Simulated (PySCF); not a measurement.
## Single-point calculation, with input and output: ThNHO

- system: ThNHO (Th(O)(NH))
- method: RKS PBE, Th Stuttgart RSC 1997 with ECP60, O def2-SVP, N def2-SVP, H def2-SVP; non-relativistic Hamiltonian with a scalar-relativistic core potential; density fitting (PySCF 2.14.0)

It belongs to a series of runs on one base structure; here: grid = [99, 590].

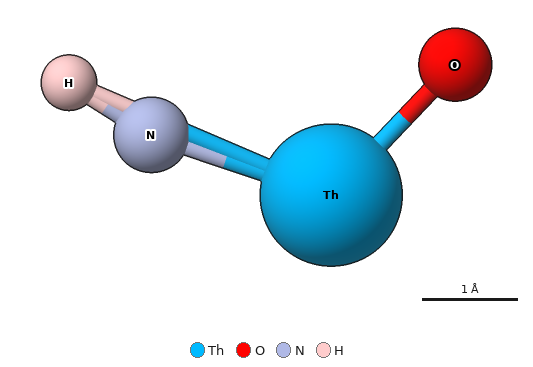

*The structure (ball-and-stick view, seen on its broad side). Sticks mark near contacts.*

**The input**
```python
mol = gto.M(atom='''
Th     0.71545     0.04011     0.00321
O     -0.59727    -0.03348     1.37862
N     -0.01690    -0.00095    -1.85450
H     -0.61218    -0.03432    -2.69258''',
    basis={'Th': 'Stuttgart RSC 1997', 'O': 'def2-SVP', 'N': 'def2-SVP', 'H': 'def2-SVP'},
    ecp={'Th': 'Stuttgart RSC 1997'},
    charge=0, spin=0)
mf = dft.RKS(mol, xc='PBE')
mf.grids.atom_grid = (99, 590)  # f atoms: at least (60, 302), unpruned
mf = mf.density_fit()  # Th AutoAux, O def2-universal-JKFIT, N def2-universal-JKFIT, H def2-universal-JKFIT
mf.conv_tol = 1e-08; mf.max_cycle = 55
mf.kernel(dm0)
```

The script is an equivalent of the set-up of the self-consistent field. The run itself was carried out by a driver, which started from the orbitals of the step before it where there was one and computed the further properties.

Command:
```bash
OMP_NUM_THREADS=2 python <driver script>
```

**The program's output**
```
init E= -546.072174855129
  HOMO = -0.0965606689485987  LUMO = -0.0834626263225325  gap/eV = 0.35642
cycle= 1 E= -529.417302279926  delta_E= 16.7  |g|= 5.13  |ddm|= 4.64
  HOMO = -0.590637445722295  LUMO = -0.581500382125665  gap/eV = 0.24863
cycle= 2 E= -518.632003735112  delta_E= 10.8  |g|=  8.5  |ddm|= 10.5
  HOMO = -0.51885285473611  LUMO = -0.240541152685485  gap/eV = 7.57325
cycle= 3 E= -535.813693988644  delta_E= -17.2  |g|= 3.05  |ddm|= 9.34
  HOMO = -0.194791675986089  LUMO = -0.0598405707801604  gap/eV = 3.67221
cycle= 4 E= -537.834763311422  delta_E= -2.02  |g|= 0.922  |ddm|= 8.65
  HOMO = -0.168559549496955  LUMO = -0.127331607256647  gap/eV = 1.12187
cycle= 5 E= -537.70530325915  delta_E= 0.129  |g|= 1.25  |ddm|= 4.03
  HOMO = -0.184049065173543  LUMO = -0.110278637758356  gap/eV = 2.00740
cycle= 6 E= -537.996446626029  delta_E= -0.291  |g|= 0.588  |ddm|= 1.23
  HOMO = -0.158854028275427  LUMO = -0.0989964110375965  gap/eV = 1.62881
cycle= 7 E= -538.068849975148  delta_E= -0.0724  |g|= 0.133  |ddm|= 0.613
  HOMO = -0.172045318024779  LUMO = -0.102922193064156  gap/eV = 1.88094
cycle= 8 E= -538.071401290749  delta_E= -0.00255  |g|= 0.0889  |ddm|= 0.305
  HOMO = -0.17196511072921  LUMO = -0.101954025922272  gap/eV = 1.90510
cycle= 9 E= -538.072810127626  delta_E= -0.00141  |g|= 0.00917  |ddm|= 0.164
  HOMO = -0.17167773384138  LUMO = -0.101909660767891  gap/eV = 1.89849
cycle= 10 E= -538.072814296288  delta_E= -4.17e-06  |g|= 0.00666  |ddm|= 0.024
  HOMO = -0.17156388145877  LUMO = -0.101797013786936  gap/eV = 1.89845
cycle= 11 E= -538.072821744081  delta_E= -7.45e-06  |g|= 0.00251  |ddm|= 0.00546
  HOMO = -0.171580743601529  LUMO = -0.101759462826742  gap/eV = 1.89993
cycle= 12 E= -538.0728229452  delta_E= -1.2e-06  |g|= 0.000724  |ddm|= 0.00367
  HOMO = -0.171579164038546  LUMO = -0.101746219314421  gap/eV = 1.90025
cycle= 13 E= -538.072823055232  delta_E= -1.1e-07  |g|= 6.89e-05  |ddm|= 0.000655
  HOMO = -0.171582974343754  LUMO = -0.101749818427038  gap/eV = 1.90026
cycle= 14 E= -538.072823056403  delta_E= -1.17e-09  |g|= 1.04e-05  |ddm|= 0.000262
  HOMO = -0.17158183460841  LUMO = -0.101748775674853  gap/eV = 1.90025
```

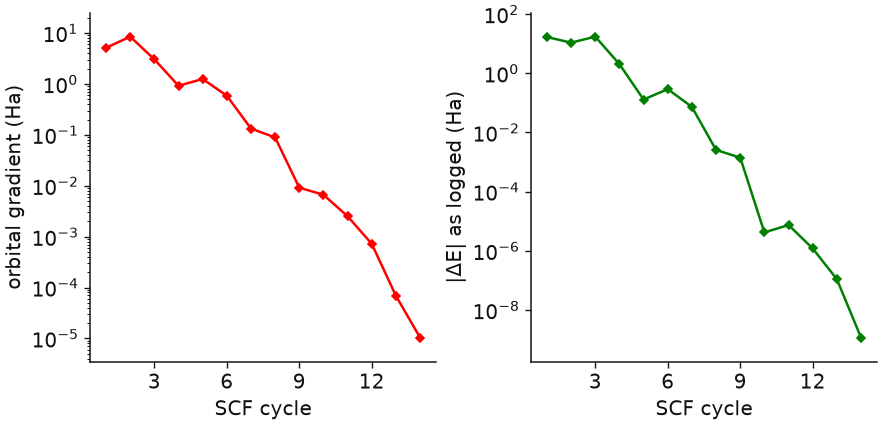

*Convergence of the self-consistent field: orbital gradient and size of the energy change against the SCF cycle.*

The residual falls almost steadily, with no more than small rises.

```
Extra cycle  E= -538.072823056357  delta_E= 4.5e-11  |g|= 1.69e-05  |ddm|= 7.38e-05
converged SCF energy = -538.072823056357
```

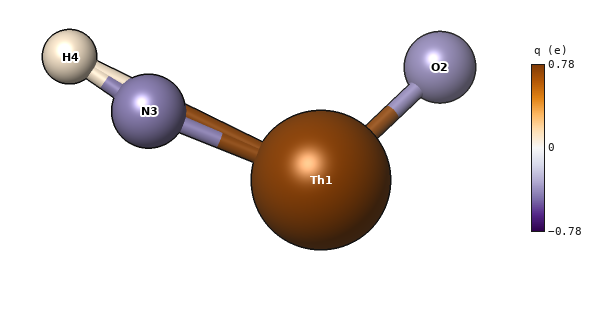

*Mulliken charges, as the colour of each atom (ball-and-stick view, seen at a tilt; atoms are numbered from 1 in the order of the input).*

By element: Th +0.74, O −0.41, N −0.43 and H +0.10 e.

**Key numbers**

```json
{"quantity": "outcome", "value": "converged"}
{"quantity": "total energy", "value": "−538.072823 hartree"}
{"quantity": "HOMO", "value": "−4.67 eV"}
{"quantity": "LUMO", "value": "−2.77 eV"}
{"quantity": "largest force (length of the vector)", "value": "0.005 eV/Å"}
{"quantity": "dipole moment", "value": "5.59 D"}
{"quantity": "hardware", "value": "2 threads of Arm Neoverse N1, 24 GiB of memory available, shared host"}
{"quantity": "wall time", "value": "19 s (CPU time 38 s)"}
{"quantity": "peak memory", "value": "2.3 GiB"}
```

Settings noted for this run: grid = [99, 590].
